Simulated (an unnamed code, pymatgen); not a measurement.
# What cell gives these lines?

Radiation: Cu Kα (mean) X-rays, λ = 1.54184 Å. One phase. It contains Bi, Pb and Cu. Its calculated density is 10.85 g/cm³.

The pattern is calculated, not measured: kinematic powder X-ray diffraction, neutral independent atoms without anomalous dispersion, Lorentz-polarisation factor of an unpolarised beam without monochromator (pymatgen; isotropic B of 0.27 Å² (Bi), 0.37 Å² (Pb) and 0.47 Å² (Cu)). Listed are lines of intensity 1 or more between 10° and 70°.

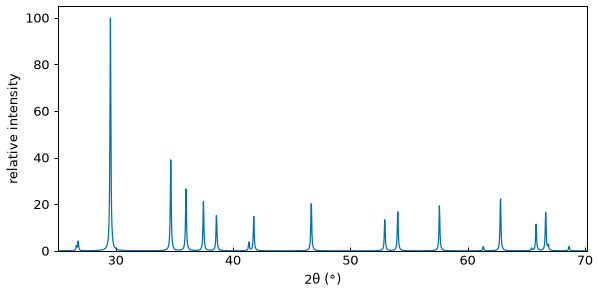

| 2θ (°) | d (Å) | I |
| --- | --- | --- |
| 26.649 | 3.3451 | 2.0 |
| 26.800 | 3.3266 | 4.0 |
| 29.553 | 3.0227 | 100.0 |
| 34.698 | 2.5853 | 39.0 |
| 35.997 | 2.4950 | 26.8 |
| 37.485 | 2.3993 | 21.2 |
| 38.595 | 2.3328 | 15.6 |
| 41.361 | 2.1829 | 3.8 |
| 41.774 | 2.1623 | 14.8 |
| 46.678 | 1.9459 | 21.5 |
| 52.946 | 1.7294 | 13.9 |
| 54.054 | 1.6965 | 17.9 |
| 57.606 | 1.6001 | 19.4 |
| 61.340 | 1.5113 | 1.8 |
| 62.811 | 1.4794 | 23.4 |
| 65.468 | 1.4257 | 1.1 |
| 65.846 | 1.4184 | 12.0 |
| 66.667 | 1.4029 | 16.9 |
| 66.888 | 1.3988 | 2.2 |
| 68.662 | 1.3669 | 1.9 |

Find the lattice, the cell and the symmetry.

A cell with tetragonal axes accounts for every line: 1/d² = (h² + k²)/a² + l²/c². Least squares over the listed lines gives 1/a² = 0.086859 and 1/c² = 0.002510 Å⁻².

| 2θ (°) | 1/d² obs | hkl | 1/d² calc |
| --- | --- | --- | --- |
| 26.649 | 0.08937 | 101 | 0.08937 |
| 26.800 | 0.09037 | 006 | 0.09036 |
| 29.553 | 0.10945 | 103 | 0.10945 |
| 34.698 | 0.14961 | 105 | 0.14961 |
| 35.997 | 0.16065 | 008 | 0.16065 |
| 37.485 | 0.17372 | 110 | 0.17372 |
| 38.595 | 0.18376 | 112 | 0.18376 |
| 41.361 | 0.20985 | 107 | 0.20986 |
| 41.774 | 0.21388 | 114 | 0.21388 |
| 46.678 | 0.26409 | 116 | 0.26408 |
| 52.946 | 0.33436 | 118 | 0.33437 |
| 54.054 | 0.34744 | 200 | 0.34744 |
| 57.606 | 0.39058 | 1 0 11 | 0.39058 |
| 61.340 | 0.43780 | 206 | 0.43780 |
| 62.811 | 0.45689 | 213 | 0.45689 |
| 65.468 | 0.49199 | 0 0 14 | 0.49199 |
| 65.846 | 0.49705 | 215 | 0.49705 |
| 66.667 | 0.50808 | 208 | 0.50809 |
| 66.888 | 0.51107 | 1 0 13 | 0.51107 |
| 68.662 | 0.53518 | 1 1 12 | 0.53518 |

Cell: a = 3.3931 Å, c = 19.9596 Å; volume 229.8 Å³.

All indices obey h+k+l=2n, so the lattice is body-centred (I). The space group sets no further condition on zones or rows. Absences alone leave I4, I-4, I4/m, I422, I4mm, I-4m2, I-42m and I4/mmm; intensities must choose among them.

The cell's mass is ρV/1.6605 = 1501 u, which 2 × Cu2BiPb2 (750.47 u each) matches.

The structure behind the pattern is Cu₂BiPb₂ in I4/mmm (no. 139):

```
site  atom    x  y       z
  2a    Bi    0  0       0
  4e    Pb    0  0  0.3668
  4d    Cu  1/2  0     1/4
```

The structure is made up (other elements in a known structure type) and was relaxed with DFT (PBEsol) in that symmetry; it need not be stable.

What the underlying runs cost (Cu2BiPb2), all on 4 threads of Intel Xeon Platinum 8259CL at 2.50GHz (Skylake/Cascade Lake), shared host:

| program | run | level | atoms | k-mesh | cutoff | wall time |
| --- | --- | --- | --- | --- | --- | --- |
| pymatgen | X-ray powder pattern | – | – | – | – | 2.7 s |
| unnamed code | cell relaxation | PBEsol, spin-polarised | 5 | 8×8×8 | 420 eV | 8.3 min |

[Logs are printed without paths, hosts, clocks, repeated set-up lines and the standing remarks that a program may print on its own settings, such as how far it seeks lower states.]

[A formula made up here can match a known compound.]
